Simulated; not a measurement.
# Molecular dynamics, with input and output: GeH4ClOF (part 1 of 3)

GeH4ClOF, computed with RKS B3LYP-D4/def2-SVP.

It belongs to a series of runs on one base structure; here: dynamics from the highest image of the converged band. Figures and captions count atoms from 1; the log counts them from 0 in places.

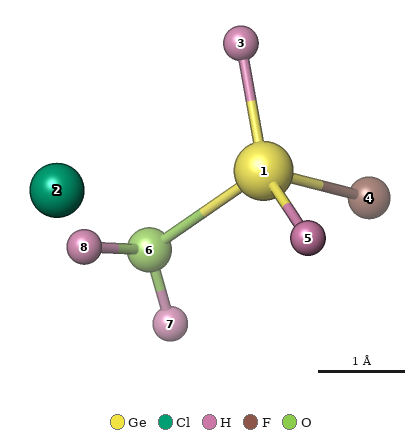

Figure 1. The structure as given in the input (ball-and-stick view, seen at a tilt; atoms are numbered from 1 in the order of the input). Sticks mark near contacts. Bond lengths as drawn: F–Ge 1.76 Å, Ge–H 1.52 Å, Ge–O 1.92 Å and H–O 0.97 to 1.14 Å.

## Results in brief

```tsv
quantity	value
outcome	finished
mean temperature over the second half	485 K
trajectory	200 steps, 100 fs
ensemble	nve
temperature in the input	100.0 K
time step	0.5 fs
potential energy (last step)	−73858.5458 eV
mean-field energy (last step)	−73858.3322 eV
largest force (length of the vector) (last step)	0.798 eV/Å
hardware	2 threads of Intel Xeon (Granite Rapids), 32 GiB of memory available, shared host
wall time	4.4 min (CPU time 8.3 min)
peak memory	0.24 GiB
```

So short a trajectory is not equilibrated.

## The input
```yaml
crystal:
  periodic: [false, false, false]
  atoms:
    - { symbol: Ge, position_ang: [-0.202587, 0.068235, -0.167484] }
    - { symbol: Cl, position_ang: [-0.049626, -1.413973, 2.152681] }
    - { symbol: H, position_ang: [0.996593, 0.854353, 0.334791] }
    - { symbol: F, position_ang: [-0.9251, 1.087254, -1.407821] }
    - { symbol: H, position_ang: [-0.211729, -1.300714, -0.833096] }
    - { symbol: O, position_ang: [-1.670004, 0.356547, 1.030479] }
    - { symbol: H, position_ang: [-2.564013, 0.273945, 0.658596] }
    - { symbol: H, position_ang: [-1.314534, -0.431047, 1.767353] }
basis:
  gaussian: { orbitals: def2-SVP }
hamiltonian:
  xc: b3lyp
  dispersion: d4
md:
  timestep: 0.5
  n_steps: 200
  ensemble: nve
  temperature: 100.0
  initial_velocities: maxwell_boltzmann
  seed: 4197
```

Command:
```bash
dft run input.yaml --threads 2 --pin off --max-ram 3072MiB --backend cpu --events-out ev --progress --plain --runs-dir out
```

## The program's output
```
Engine: dft, x86_64-unknown-linux-gnu
Functional definition: B3LYP
  parameter a0 = 0.2
  parameter ax = 0.72
  parameter ac = 0.81
  exchange = (1 - a0 - ax)*slater_x + ax*b88_x + a0*exact_x
  correlation = (1 - ac)*vwn_rpa_c + ac*lyp_c
1010 factors; integrals over basis functions are off by at most 2.6e-4 eV
mean field evaluation 1: about -73853.1688 eV, gradient 5.5e1 eV
mean field evaluation 2: about -73844.5032 eV, gradient 9.2e1 eV
mean field evaluation 4: about -73858.0330 eV, gradient 2.5e0 eV
mean field evaluation 8: about -73858.0572 eV, gradient 1.7e-1 eV
mean field evaluation 16: about -73858.0573 eV, gradient 6.6e-5 eV
mean field -73858.05727480 eV, -2714.2335420598 hartree, gradient 6.6e-5 eV, S^2 0.000000; 0 other end points of the search recorded, 0 dependent functions left out
the calculation of the forces begins
reference -73858.05749113 eV, -2714.2335500096 hartree; 35, 35 occupied and 63, 63 virtual orbitals, 1010 factors
md step     0: t =     0.00 fs  T =   100.0 K  F+E_penalty+E_count = -73858.30368690 eV  E_kin = 0.077556 eV  conserved = -73858.22613090 eV  (26 SCF iters)
these checks for a lower state are left out or cut short: starts, cluster_reference, orbital_swaps, neighbouring_geometries, increment
1010 factors; integrals over basis functions are off by at most 2.6e-4 eV
mean field -73858.05686828 eV, -2714.2335271203 hartree, gradient 1.0e-5 eV, S^2 0.000000; 0 other end points of the search recorded, 0 dependent functions left out
the calculation of the forces begins
reference -73858.05708462 eV, -2714.2335350708 hartree; 35, 35 occupied and 63, 63 virtual orbitals, 1010 factors
md step     1: t =     0.50 fs  T =    99.5 K  F+E_penalty+E_count = -73858.30330403 eV  E_kin = 0.077177 eV  conserved = -73858.22612681 eV  (24 SCF iters)
[... from here on the SCF iterations and repeated set-up lines of each step are left out, up to the last step ...]
md step     2: t =     1.00 fs  T =    98.1 K  F+E_penalty+E_count = -73858.30220187 eV  E_kin = 0.076082 eV  conserved = -73858.22611993 eV  (25 SCF iters)
md step     3: t =     1.50 fs  T =    95.9 K  F+E_penalty+E_count = -73858.30048141 eV  E_kin = 0.074370 eV  conserved = -73858.22611095 eV  (25 SCF iters)
md step     4: t =     2.00 fs  T =    93.1 K  F+E_penalty+E_count = -73858.29827820 eV  E_kin = 0.072177 eV  conserved = -73858.22610091 eV  (25 SCF iters)
md step     5: t =     2.50 fs  T =    89.8 K  F+E_penalty+E_count = -73858.29574677 eV  E_kin = 0.069656 eV  conserved = -73858.22609064 eV  (25 SCF iters)
md step     6: t =     3.00 fs  T =    86.3 K  F+E_penalty+E_count = -73858.29304560 eV  E_kin = 0.066964 eV  conserved = -73858.22608113 eV  (25 SCF iters)
md step     7: t =     3.50 fs  T =    82.8 K  F+E_penalty+E_count = -73858.29032232 eV  E_kin = 0.064249 eV  conserved = -73858.22607309 eV  (24 SCF iters)
md step     8: t =     4.00 fs  T =    79.5 K  F+E_penalty+E_count = -73858.28770205 eV  E_kin = 0.061635 eV  conserved = -73858.22606703 eV  (24 SCF iters)
md step     9: t =     4.50 fs  T =    76.4 K  F+E_penalty+E_count = -73858.28527936 eV  E_kin = 0.059216 eV  conserved = -73858.22606313 eV  (24 SCF iters)
md step    10: t =     5.00 fs  T =    73.6 K  F+E_penalty+E_count = -73858.28311491 eV  E_kin = 0.057054 eV  conserved = -73858.22606133 eV  (24 SCF iters)
md step    11: t =     5.50 fs  T =    71.1 K  F+E_penalty+E_count = -73858.28123680 eV  E_kin = 0.055176 eV  conserved = -73858.22606129 eV  (24 SCF iters)
md step    12: t =     6.00 fs  T =    69.1 K  F+E_penalty+E_count = -73858.27964598 eV  E_kin = 0.053584 eV  conserved = -73858.22606227 eV  (24 SCF iters)
md step    13: t =     6.50 fs  T =    67.4 K  F+E_penalty+E_count = -73858.27832575 eV  E_kin = 0.052262 eV  conserved = -73858.22606379 eV  (24 SCF iters)
md step    14: t =     7.00 fs  T =    66.0 K  F+E_penalty+E_count = -73858.27725176 eV  E_kin = 0.051187 eV  conserved = -73858.22606516 eV  (24 SCF iters)
md step    15: t =     7.50 fs  T =    64.9 K  F+E_penalty+E_count = -73858.27640238 eV  E_kin = 0.050337 eV  conserved = -73858.22606539 eV  (24 SCF iters)
md step    16: t =     8.00 fs  T =    64.1 K  F+E_penalty+E_count = -73858.27576913 eV  E_kin = 0.049704 eV  conserved = -73858.22606487 eV  (24 SCF iters)
md step    17: t =     8.50 fs  T =    63.6 K  F+E_penalty+E_count = -73858.27536023 eV  E_kin = 0.049297 eV  conserved = -73858.22606308 eV  (24 SCF iters)
md step    18: t =     9.00 fs  T =    63.4 K  F+E_penalty+E_count = -73858.27520446 eV  E_kin = 0.049144 eV  conserved = -73858.22606010 eV  (24 SCF iters)
md step    19: t =     9.50 fs  T =    63.6 K  F+E_penalty+E_count = -73858.27534953 eV  E_kin = 0.049293 eV  conserved = -73858.22605620 eV  (24 SCF iters)
md step    20: t =    10.00 fs  T =    64.2 K  F+E_penalty+E_count = -73858.27585788 eV  E_kin = 0.049806 eV  conserved = -73858.22605179 eV  (25 SCF iters)
md step    21: t =    10.50 fs  T =    65.4 K  F+E_penalty+E_count = -73858.27680050 eV  E_kin = 0.050753 eV  conserved = -73858.22604731 eV  (27 SCF iters)
md step    22: t =    11.00 fs  T =    67.3 K  F+E_penalty+E_count = -73858.27825006 eV  E_kin = 0.052207 eV  conserved = -73858.22604336 eV  (25 SCF iters)
md step    23: t =    11.50 fs  T =    69.9 K  F+E_penalty+E_count = -73858.28027343 eV  E_kin = 0.054233 eV  conserved = -73858.22604013 eV  (25 SCF iters)
md step    24: t =    12.00 fs  T =    73.4 K  F+E_penalty+E_count = -73858.28292653 eV  E_kin = 0.056888 eV  conserved = -73858.22603851 eV  (30 SCF iters)
md step    25: t =    12.50 fs  T =    77.6 K  F+E_penalty+E_count = -73858.28624716 eV  E_kin = 0.060209 eV  conserved = -73858.22603813 eV  (30 SCF iters)
md step    26: t =    13.00 fs  T =    82.8 K  F+E_penalty+E_count = -73858.29025246 eV  E_kin = 0.064213 eV  conserved = -73858.22603958 eV  (30 SCF iters)
md step    27: t =    13.50 fs  T =    88.8 K  F+E_penalty+E_count = -73858.29493301 eV  E_kin = 0.068890 eV  conserved = -73858.22604341 eV  (30 SCF iters)
md step    28: t =    14.00 fs  T =    95.7 K  F+E_penalty+E_count = -73858.30024750 eV  E_kin = 0.074197 eV  conserved = -73858.22605024 eV  (30 SCF iters)
md step    29: t =    14.50 fs  T =   103.2 K  F+E_penalty+E_count = -73858.30611587 eV  E_kin = 0.080055 eV  conserved = -73858.22606070 eV  (30 SCF iters)
md step    30: t =    15.00 fs  T =   111.3 K  F+E_penalty+E_count = -73858.31241119 eV  E_kin = 0.086336 eV  conserved = -73858.22607519 eV  (30 SCF iters)
md step    31: t =    15.50 fs  T =   119.7 K  F+E_penalty+E_count = -73858.31895330 eV  E_kin = 0.092859 eV  conserved = -73858.22609448 eV  (30 SCF iters)
md step    32: t =    16.00 fs  T =   128.1 K  F+E_penalty+E_count = -73858.32550407 eV  E_kin = 0.099386 eV  conserved = -73858.22611770 eV  (30 SCF iters)
md step    33: t =    16.50 fs  T =   136.2 K  F+E_penalty+E_count = -73858.33177593 eV  E_kin = 0.105633 eV  conserved = -73858.22614332 eV  (29 SCF iters)
md step    34: t =    17.00 fs  T =   143.5 K  F+E_penalty+E_count = -73858.33745618 eV  E_kin = 0.111288 eV  conserved = -73858.22616856 eV  (30 SCF iters)
md step    35: t =    17.50 fs  T =   149.7 K  F+E_penalty+E_count = -73858.34225380 eV  E_kin = 0.116065 eV  conserved = -73858.22618852 eV  (30 SCF iters)
md step    36: t =    18.00 fs  T =   154.4 K  F+E_penalty+E_count = -73858.34597106 eV  E_kin = 0.119774 eV  conserved = -73858.22619668 eV  (30 SCF iters)
md step    37: t =    18.50 fs  T =   157.8 K  F+E_penalty+E_count = -73858.34859029 eV  E_kin = 0.122402 eV  conserved = -73858.22618783 eV  (30 SCF iters)
md step    38: t =    19.00 fs  T =   160.1 K  F+E_penalty+E_count = -73858.35034767 eV  E_kin = 0.124188 eV  conserved = -73858.22616010 eV  (30 SCF iters)
md step    39: t =    19.50 fs  T =   162.0 K  F+E_penalty+E_count = -73858.35175747 eV  E_kin = 0.125641 eV  conserved = -73858.22611617 eV  (30 SCF iters)
md step    40: t =    20.00 fs  T =   164.4 K  F+E_penalty+E_count = -73858.35355364 eV  E_kin = 0.127487 eV  conserved = -73858.22606631 eV  (27 SCF iters)
md step    41: t =    20.50 fs  T =   168.3 K  F+E_penalty+E_count = -73858.35652883 eV  E_kin = 0.130503 eV  conserved = -73858.22602618 eV  (30 SCF iters)
md step    42: t =    21.00 fs  T =   174.4 K  F+E_penalty+E_count = -73858.36130096 eV  E_kin = 0.135290 eV  conserved = -73858.22601143 eV  (31 SCF iters)
md step    43: t =    21.50 fs  T =   183.2 K  F+E_penalty+E_count = -73858.36808255 eV  E_kin = 0.142051 eV  conserved = -73858.22603151 eV  (31 SCF iters)
md step    44: t =    22.00 fs  T =   194.0 K  F+E_penalty+E_count = -73858.37654583 eV  E_kin = 0.150461 eV  conserved = -73858.22608492 eV  (31 SCF iters)
md step    45: t =    22.50 fs  T =   205.9 K  F+E_penalty+E_count = -73858.38585137 eV  E_kin = 0.159692 eV  conserved = -73858.22615911 eV  (31 SCF iters)
md step    46: t =    23.00 fs  T =   217.4 K  F+E_penalty+E_count = -73858.39484188 eV  E_kin = 0.168607 eV  conserved = -73858.22623505 eV  (31 SCF iters)
md step    47: t =    23.50 fs  T =   227.0 K  F+E_penalty+E_count = -73858.40233382 eV  E_kin = 0.176040 eV  conserved = -73858.22629381 eV  (30 SCF iters)
md step    48: t =    24.00 fs  T =   233.5 K  F+E_penalty+E_count = -73858.40740731 eV  E_kin = 0.181084 eV  conserved = -73858.22632284 eV  (31 SCF iters)
md step    49: t =    24.50 fs  T =   236.3 K  F+E_penalty+E_count = -73858.40960613 eV  E_kin = 0.183289 eV  conserved = -73858.22631726 eV  (31 SCF iters)
md step    50: t =    25.00 fs  T =   235.6 K  F+E_penalty+E_count = -73858.40901250 eV  E_kin = 0.182732 eV  conserved = -73858.22628095 eV  (30 SCF iters)
md step    51: t =    25.50 fs  T =   232.1 K  F+E_penalty+E_count = -73858.40619737 eV  E_kin = 0.179976 eV  conserved = -73858.22622165 eV  (31 SCF iters)
md step    52: t =    26.00 fs  T =   226.9 K  F+E_penalty+E_count = -73858.40209227 eV  E_kin = 0.175941 eV  conserved = -73858.22615095 eV  (31 SCF iters)
md step    53: t =    26.50 fs  T =   221.4 K  F+E_penalty+E_count = -73858.39781575 eV  E_kin = 0.171736 eV  conserved = -73858.22607967 eV  (30 SCF iters)
md step    54: t =    27.00 fs  T =   217.2 K  F+E_penalty+E_count = -73858.39449832 eV  E_kin = 0.168481 eV  conserved = -73858.22601780 eV  (31 SCF iters)
md step    55: t =    27.50 fs  T =   215.5 K  F+E_penalty+E_count = -73858.39312202 eV  E_kin = 0.167148 eV  conserved = -73858.22597370 eV  (30 SCF iters)
md step    56: t =    28.00 fs  T =   217.2 K  F+E_penalty+E_count = -73858.39438657 eV  E_kin = 0.168433 eV  conserved = -73858.22595376 eV  (30 SCF iters)
md step    57: t =    28.50 fs  T =   222.6 K  F+E_penalty+E_count = -73858.39860592 eV  E_kin = 0.172644 eV  conserved = -73858.22596225 eV  (31 SCF iters)
md step    58: t =    29.00 fs  T =   231.6 K  F+E_penalty+E_count = -73858.40564027 eV  E_kin = 0.179638 eV  conserved = -73858.22600202 eV  (27 SCF iters)
md step    59: t =    29.50 fs  T =   243.4 K  F+E_penalty+E_count = -73858.41486741 eV  E_kin = 0.188796 eV  conserved = -73858.22607109 eV  (31 SCF iters)
md step    60: t =    30.00 fs  T =   256.7 K  F+E_penalty+E_count = -73858.42521803 eV  E_kin = 0.199055 eV  conserved = -73858.22616287 eV  (31 SCF iters, 3 dispersion substeps)
md step    61: t =    30.50 fs  T =   269.5 K  F+E_penalty+E_count = -73858.43529182 eV  E_kin = 0.209028 eV  conserved = -73858.22626381 eV  (31 SCF iters, 3 dispersion substeps)
md step    62: t =    31.00 fs  T =   280.1 K  F+E_penalty+E_count = -73858.44358125 eV  E_kin = 0.217228 eV  conserved = -73858.22635316 eV  (31 SCF iters, 3 dispersion substeps)
md step    63: t =    31.50 fs  T =   286.8 K  F+E_penalty+E_count = -73858.44880453 eV  E_kin = 0.222400 eV  conserved = -73858.22640423 eV  (31 SCF iters, 3 dispersion substeps)
md step    64: t =    32.00 fs  T =   288.7 K  F+E_penalty+E_count = -73858.45031007 eV  E_kin = 0.223917 eV  conserved = -73858.22639259 eV  (31 SCF iters, 3 dispersion substeps)
md step    65: t =    32.50 fs  T =   286.4 K  F+E_penalty+E_count = -73858.44843746 eV  E_kin = 0.222131 eV  conserved = -73858.22630694 eV  (31 SCF iters, 3 dispersion substeps)
md step    66: t =    33.00 fs  T =   281.7 K  F+E_penalty+E_count = -73858.44466186 eV  E_kin = 0.218501 eV  conserved = -73858.22616104 eV  (31 SCF iters, 3 dispersion substeps)
md step    67: t =    33.50 fs  T =   277.7 K  F+E_penalty+E_count = -73858.44134907 eV  E_kin = 0.215351 eV  conserved = -73858.22599813 eV  (31 SCF iters, 3 dispersion substeps)
md step    68: t =    34.00 fs  T =   277.5 K  F+E_penalty+E_count = -73858.44107487 eV  E_kin = 0.215196 eV  conserved = -73858.22587887 eV  (30 SCF iters, 3 dispersion substeps)
md step    69: t =    34.50 fs  T =   283.5 K  F+E_penalty+E_count = -73858.44570227 eV  E_kin = 0.219849 eV  conserved = -73858.22585359 eV  (31 SCF iters, 3 dispersion substeps)
md step    70: t =    35.00 fs  T =   296.2 K  F+E_penalty+E_count = -73858.45562303 eV  E_kin = 0.229687 eV  conserved = -73858.22593590 eV  (30 SCF iters, 3 dispersion substeps)
md step    71: t =    35.50 fs  T =   313.9 K  F+E_penalty+E_count = -73858.46955696 eV  E_kin = 0.243463 eV  conserved = -73858.22609432 eV  (31 SCF iters, 3 dispersion substeps)
md step    72: t =    36.00 fs  T =   333.6 K  F+E_penalty+E_count = -73858.48502750 eV  E_kin = 0.258758 eV  conserved = -73858.22626941 eV  (31 SCF iters, 3 dispersion substeps)
md step    73: t =    36.50 fs  T =   351.8 K  F+E_penalty+E_count = -73858.49926421 eV  E_kin = 0.272861 eV  conserved = -73858.22640320 eV  (31 SCF iters, 3 dispersion substeps)
md step    74: t =    37.00 fs  T =   365.7 K  F+E_penalty+E_count = -73858.51009708 eV  E_kin = 0.283634 eV  conserved = -73858.22646274 eV  (30 SCF iters, 3 dispersion substeps)
md step    75: t =    37.50 fs  T =   374.0 K  F+E_penalty+E_count = -73858.51649343 eV  E_kin = 0.290050 eV  conserved = -73858.22644362 eV  (31 SCF iters, 3 dispersion substeps)
md step    76: t =    38.00 fs  T =   376.9 K  F+E_penalty+E_count = -73858.51864472 eV  E_kin = 0.292280 eV  conserved = -73858.22636503 eV  (26 SCF iters, 3 dispersion substeps)
md step    77: t =    38.50 fs  T =   375.8 K  F+E_penalty+E_count = -73858.51769987 eV  E_kin = 0.291445 eV  conserved = -73858.22625471 eV  (30 SCF iters, 3 dispersion substeps)
md step    78: t =    39.00 fs  T =   372.9 K  F+E_penalty+E_count = -73858.51534062 eV  E_kin = 0.289200 eV  conserved = -73858.22614022 eV  (31 SCF iters, 3 dispersion substeps)
md step    79: t =    39.50 fs  T =   370.5 K  F+E_penalty+E_count = -73858.51335006 eV  E_kin = 0.287307 eV  conserved = -73858.22604276 eV  (31 SCF iters, 3 dispersion substeps)
md step    80: t =    40.00 fs  T =   370.4 K  F+E_penalty+E_count = -73858.51326549 eV  E_kin = 0.287289 eV  conserved = -73858.22597657 eV  (31 SCF iters, 3 dispersion substeps)
md step    81: t =    40.50 fs  T =   374.2 K  F+E_penalty+E_count = -73858.51613914 eV  E_kin = 0.290189 eV  conserved = -73858.22594968 eV  (29 SCF iters, 3 dispersion substeps)
md step    82: t =    41.00 fs  T =   382.2 K  F+E_penalty+E_count = -73858.52239990 eV  E_kin = 0.296435 eV  conserved = -73858.22596502 eV  (28 SCF iters, 3 dispersion substeps)
md step    83: t =    41.50 fs  T =   394.3 K  F+E_penalty+E_count = -73858.53180081 eV  E_kin = 0.305779 eV  conserved = -73858.22602132 eV  (29 SCF iters, 3 dispersion substeps)
md step    84: t =    42.00 fs  T =   409.2 K  F+E_penalty+E_count = -73858.54344355 eV  E_kin = 0.317331 eV  conserved = -73858.22611243 eV  (30 SCF iters, 3 dispersion substeps)
md step    85: t =    42.50 fs  T =   425.1 K  F+E_penalty+E_count = -73858.55588661 eV  E_kin = 0.329660 eV  conserved = -73858.22622612 eV  (30 SCF iters, 3 dispersion substeps)
md step    86: t =    43.00 fs  T =   439.7 K  F+E_penalty+E_count = -73858.56735294 eV  E_kin = 0.341010 eV  conserved = -73858.22634278 eV  (30 SCF iters, 3 dispersion substeps)
md step    87: t =    43.50 fs  T =   450.8 K  F+E_penalty+E_count = -73858.57605121 eV  E_kin = 0.349615 eV  conserved = -73858.22643617 eV  (30 SCF iters, 3 dispersion substeps)
md step    88: t =    44.00 fs  T =   456.6 K  F+E_penalty+E_count = -73858.58059532 eV  E_kin = 0.354119 eV  conserved = -73858.22647626 eV  (30 SCF iters, 3 dispersion substeps)
md step    89: t =    44.50 fs  T =   456.5 K  F+E_penalty+E_count = -73858.58045656 eV  E_kin = 0.354016 eV  conserved = -73858.22644034 eV  (30 SCF iters, 3 dispersion substeps)
md step    90: t =    45.00 fs  T =   451.3 K  F+E_penalty+E_count = -73858.57629759 eV  E_kin = 0.349972 eV  conserved = -73858.22632512 eV  (30 SCF iters, 3 dispersion substeps)
md step    91: t =    45.50 fs  T =   443.3 K  F+E_penalty+E_count = -73858.56999665 eV  E_kin = 0.343840 eV  conserved = -73858.22615639 eV  (30 SCF iters, 3 dispersion substeps)
md step    92: t =    46.00 fs  T =   436.1 K  F+E_penalty+E_count = -73858.56421904 eV  E_kin = 0.338229 eV  conserved = -73858.22598960 eV  (30 SCF iters, 3 dispersion substeps)
md step    93: t =    46.50 fs  T =   432.8 K  F+E_penalty+E_count = -73858.56156787 eV  E_kin = 0.335680 eV  conserved = -73858.22588747 eV  (31 SCF iters, 3 dispersion substeps)
md step    94: t =    47.00 fs  T =   435.5 K  F+E_penalty+E_count = -73858.56362580 eV  E_kin = 0.337734 eV  conserved = -73858.22589135 eV  (27 SCF iters, 3 dispersion substeps)
md step    95: t =    47.50 fs  T =   444.0 K  F+E_penalty+E_count = -73858.57033343 eV  E_kin = 0.344335 eV  conserved = -73858.22599797 eV  (31 SCF iters, 3 dispersion substeps)
md step    96: t =    48.00 fs  T =   456.3 K  F+E_penalty+E_count = -73858.58003679 eV  E_kin = 0.353875 eV  conserved = -73858.22616184 eV  (31 SCF iters, 3 dispersion substeps)
md step    97: t =    48.50 fs  T =   469.1 K  F+E_penalty+E_count = -73858.59017165 eV  E_kin = 0.363852 eV  conserved = -73858.22631993 eV  (29 SCF iters, 3 dispersion substeps)
md step    98: t =    49.00 fs  T =   479.4 K  F+E_penalty+E_count = -73858.59822060 eV  E_kin = 0.371799 eV  conserved = -73858.22642185 eV  (30 SCF iters, 3 dispersion substeps)
md step    99: t =    49.50 fs  T =   484.9 K  F+E_penalty+E_count = -73858.60249817 eV  E_kin = 0.376052 eV  conserved = -73858.22644619 eV  (30 SCF iters, 3 dispersion substeps)
md step   100: t =    50.00 fs  T =   484.9 K  F+E_penalty+E_count = -73858.60250545 eV  E_kin = 0.376105 eV  conserved = -73858.22640029 eV  (30 SCF iters, 3 dispersion substeps)
md step   101: t =    50.50 fs  T =   480.4 K  F+E_penalty+E_count = -73858.59885000 eV  E_kin = 0.372542 eV  conserved = -73858.22630795 eV  (31 SCF iters, 3 dispersion substeps)
md step   102: t =    51.00 fs  T =   472.8 K  F+E_penalty+E_count = -73858.59289596 eV  E_kin = 0.366699 eV  conserved = -73858.22619679 eV  (30 SCF iters, 3 dispersion substeps)
md step   103: t =    51.50 fs  T =   464.5 K  F+E_penalty+E_count = -73858.58633489 eV  E_kin = 0.360243 eV  conserved = -73858.22609172 eV  (30 SCF iters, 3 dispersion substeps)
```
